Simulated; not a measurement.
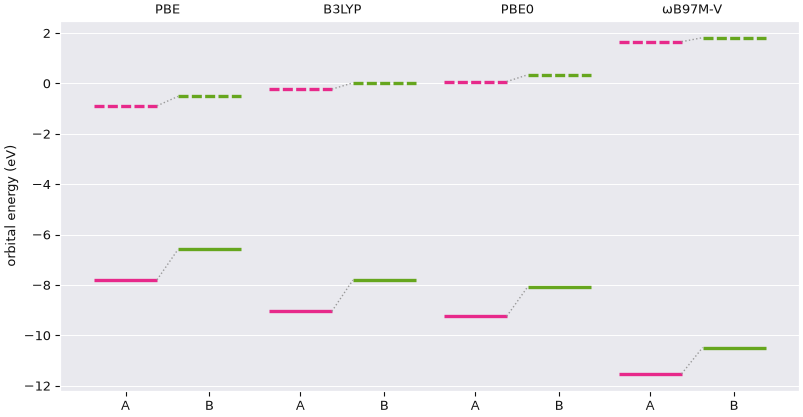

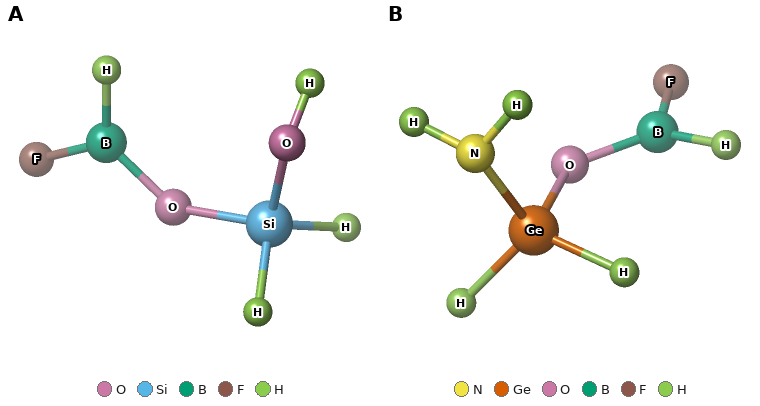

One change: A, BSiH₄O₂F (SMILES O[SiH2]OBF), becomes B, BGeNH₅OF (SMILES [NH2][GeH2][O]BF). SiH₃O (bound through Si) on O is replaced by GeNH₄ (bound through Ge). HOMO (solid) and LUMO (dashed) computed in def2-TZVPP at PBE0-D4/def2-TZVP geometries, both minima by their frequencies, gas phase. Empty levels above zero depend strongly on the basis.

> What does the change do to HOMO and LUMO?

PBE: the HOMO rises by 1.21 eV, the LUMO rises by 0.37 eV, and the separation goes from 6.91 to 6.07 eV. B3LYP: the HOMO rises by 1.24 eV, the LUMO rises by 0.25 eV, and the separation goes from 8.82 to 7.83 eV. PBE0: the HOMO rises by 1.17 eV, the LUMO rises by 0.27 eV, and the separation goes from 9.32 to 8.41 eV. ωB97M-V: the HOMO rises by 1.04 eV, the LUMO rises by 0.16 eV, and the separation goes from 13.18 to 12.30 eV.

> Do the functionals agree on the effect?

They agree on the direction for both levels; the HOMO shift lies between 1.04 and 1.24 eV and the LUMO shift between 0.16 and 0.37 eV, while the separations themselves differ by up to 6.3 eV between functionals.

Caveats: one conformer of each flexible molecule.
